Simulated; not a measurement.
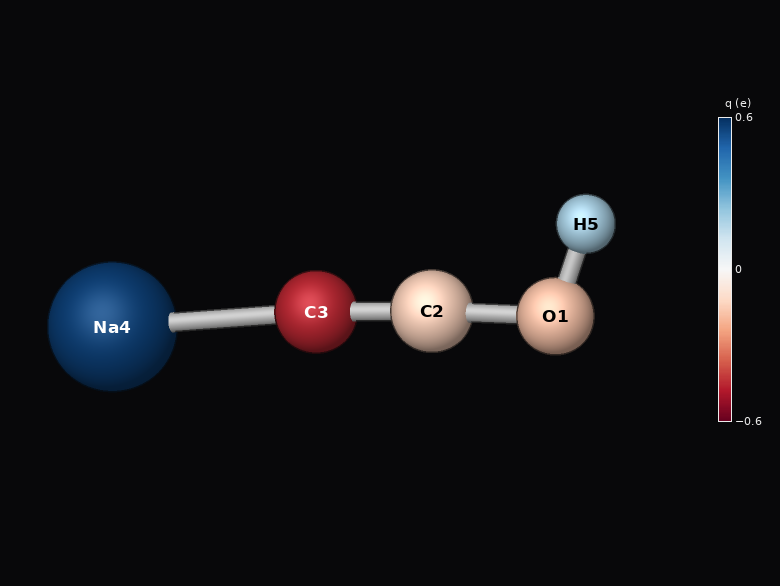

Atoms are coloured by their Mulliken charges. Computed geometry: PBE-D4/def2-SVP optimisation. No frequency run is at hand to confirm it as a minimum. Properties computed with RKS PBE-D4/def2-SVP.

Q: Which atom carries the highest charge (most positive or least negative)?

A: Na4 (0.56 e).

Q: And the lowest?

A: C3 (−0.45 e).

Give the Mulliken charges atom by atom.

```json
{"atom": "O1", "value (e)": "−0.17"}
{"atom": "C2", "value (e)": "−0.14"}
{"atom": "C3", "value (e)": "−0.45"}
{"atom": "Na4", "value (e)": "0.56"}
{"atom": "H5", "value (e)": "0.20"}
```

Mulliken values depend strongly on the basis set and can even reverse the polarity of a bond.

The run behind this (5 atoms in its input) took 9 s of wall time on 2 threads of AMD EPYC 9R45. The host was shared, so the time is rough. The program was a development build.
